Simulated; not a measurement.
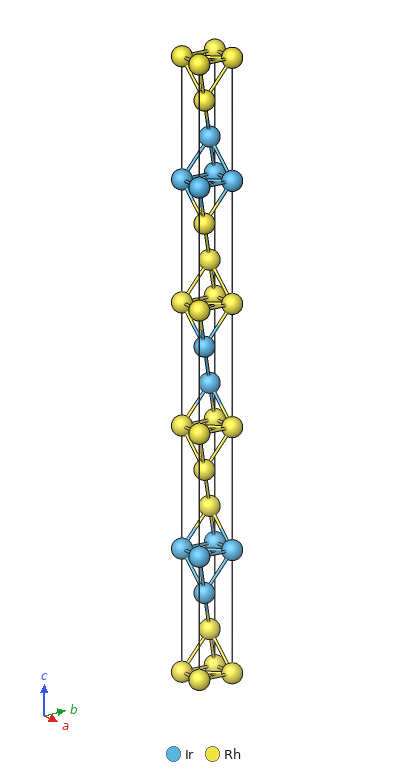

Crystal structure, ball-and-stick style, seen slightly off an axis. The edges of the conventional unit cell are marked. Cell: a = 2.72 Å, b = 2.72 Å, c = 33.30 Å, α = 90.00°, β = 90.00°, γ = 120.00°.

Origin of the cell: a structure type filled with these elements by a generator (whether the compound takes this form wasn't checked). Earlier steps of the study, as a rule a relaxation of our own, may have changed the cell and positions, so they can lie some per cent off the listed ones. The program was used for an electronic-structure calculation on it.

What can be read from this drawing?

The solid is Ir2Rh3. Symmetry: R-3m (No. 166), rhombohedral (trigonal R) lattice. Atoms per cell: 15 (6 Ir, 9 Rh). Around each Ir lie nine Ir and three Rh in a cuboctahedral arrangement (about 2.7 Å to Ir, 2.7 Å to Rh). Rh takes two kinds of site: 6c with nine Rh and three Ir in a cuboctahedral arrangement (about 2.7 Å to Rh, 2.7 Å to Ir); 3a with twelve Rh in a cuboctahedral arrangement at about 2.7 Å. The bonds build a three-dimensional framework.

Calculation details: DFT PBE, scalar-relativistic, plane waves, PAW; plane waves up to 420 eV, k-points about 0.15 Å⁻¹ apart, Gaussian smearing of 0.1 eV, no spin polarisation.

How large a gap does the method give, if there is one?

A metal: bands cross the Fermi level.

How are the electrons shared out in a Bader analysis?

Ir -0.03 e; Rh -0.01 to +0.04 e.

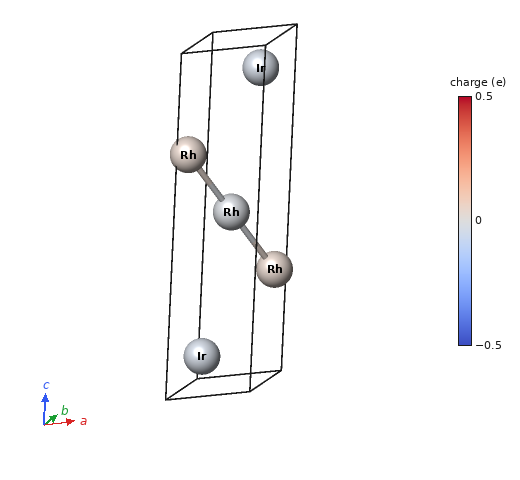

The atoms coloured by those charges. The run's cell of 5 atoms is drawn in a reduced setting, so axes and origin can differ from the first picture.

Can this geometry be taken as optimised?

Yes. All forces vanish to within 0.01 eV/Å. The pressure is 0.0 GPa, close to zero.

Timing: the PBE single point behind this (5 atoms in its input) needed 3.6 min on one thread of Intel Xeon Platinum 8375C (Ice Lake), with a peak memory of 2.5 GiB. The command was `dft run input.yaml --threads 1 --pin off --max-ram 3072MiB --backend cpu --events-out ev --progress --plain --runs-dir out`. The host was shared, and the program was a development build.
